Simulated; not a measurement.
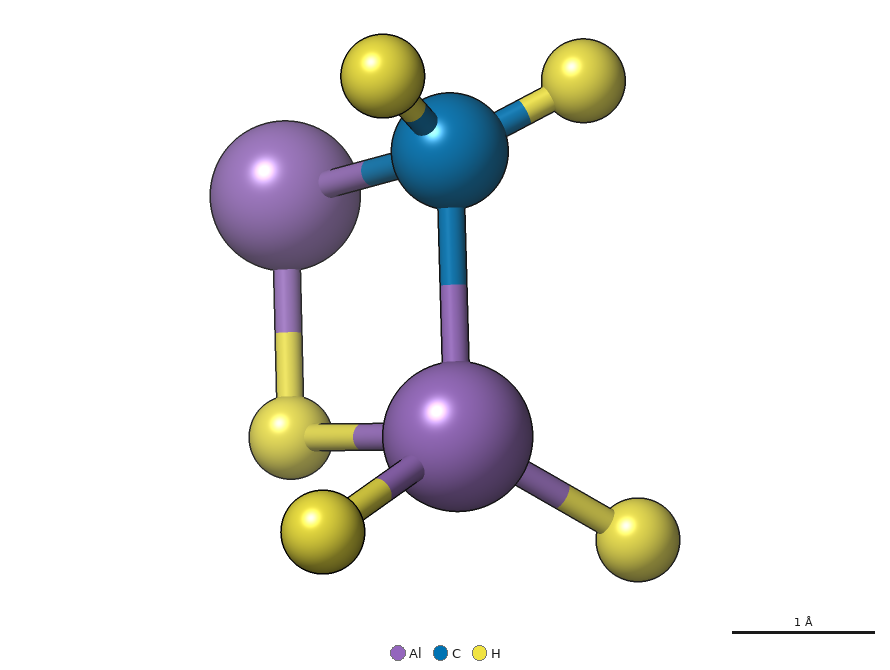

Rendered structure (ball-and-stick style).

Charge 0, doublet. The geometry was computed by an optimisation with PBE0-D4/def2-TZVP. No frequency run is at hand to confirm it as a minimum.

Description:

Formula CH5Al2. This geometry has Cs symmetry. It is an open-shell species. Coordination, clear cases only: 1 Al bent.

The parts below concern this one geometry. Atoms keep their numbers from picture to picture.

**Shape**

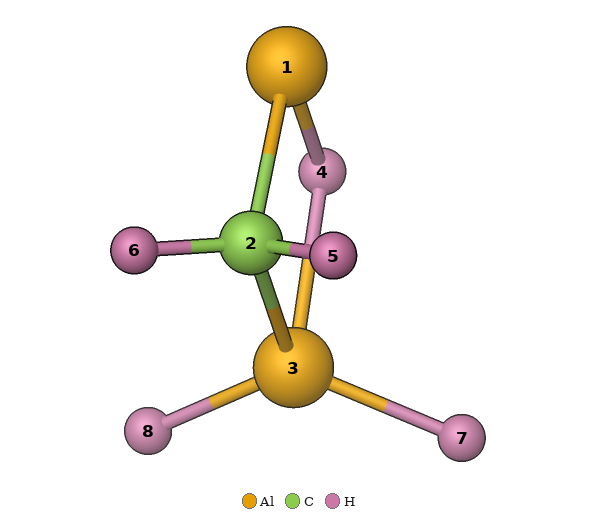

No frequency run is at hand to confirm it as a minimum.

Give these bond angles: C2–Al1–H4, Al1–C2–Al3, Al1–C2–H5, Al3–C2–H5, H5–C2–H6, C2–Al3–H4, C2–Al3–H7, H4–Al3–H7, H7–Al3–H8, Al1–H4–Al3.

| angle | degrees |
| --- | --- |
| C2–Al1–H4 | 95.4 |
| Al1–C2–Al3 | 84.7 |
| Al1–C2–H5 | 114.7 |
| Al3–C2–H5 | 116.4 |
| H5–C2–H6 | 108.7 |
| C2–Al3–H4 | 86.1 |
| C2–Al3–H7 | 116.9 |
| H4–Al3–H7 | 100.1 |
| H7–Al3–H8 | 123.2 |
| Al1–H4–Al3 | 93.8 |

**Electronic properties**

No frequency run is at hand to confirm it as a minimum. Method: UKS B3LYP-D4/def2-TZVPP.

Question: Give the dispersion correction at this level.

Answer: −23.3 kJ/mol.

Question: Give the ⟨S²⟩ of the determinant at this level.

Answer: 0.755.

**Dipole moment**

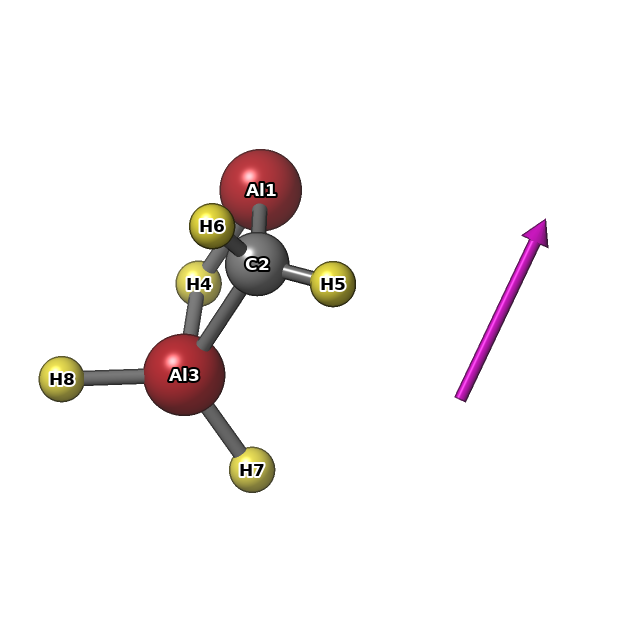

The arrow beside the molecule shows the direction of the dipole moment, from the negative to the positive end (its length means nothing). No frequency run is at hand to confirm it as a minimum. Properties computed with UKS PBE0-D4/def2-TZVP.

Question: Estimate the dipole moment.

Answer: 2.68 D; it points from the side of H7, H8 to the side of Al1 (the outermost atoms at the two ends).

**Charges**

The questions are on Mulliken charges. No frequency run is at hand to confirm it as a minimum. Method: UKS PBE0-D4/def2-TZVP.

Question: Which atom carries the highest charge (most positive or least negative)?

Answer: Al1 (0.29 e).

Question: And the lowest?

Answer: C2 (−0.57 e).

List the Mulliken charges.

```csv
atom,value (e)
Al1,0.29
C2,−0.57
Al3,0.27
H4,−0.06
H5,0.15
H6,0.15
H7,−0.12
H8,−0.12
```

Mulliken values depend strongly on the basis set and can even reverse the polarity of a bond.

Wall-clock times with 8 atoms in the input: B3LYP-D4/def2-TZVPP, 5.5 s; PBE0-D4/def2-TZVP, 2.9 min. They ran on 2 threads of Arm Neoverse V1. Launch command: `dft run in.yaml --threads 2 --pin off --events-out ev --progress --plain --max-ram 4352MiB`. Each time covers all that its run computed. The hosts were shared with other jobs. The program was a development build.
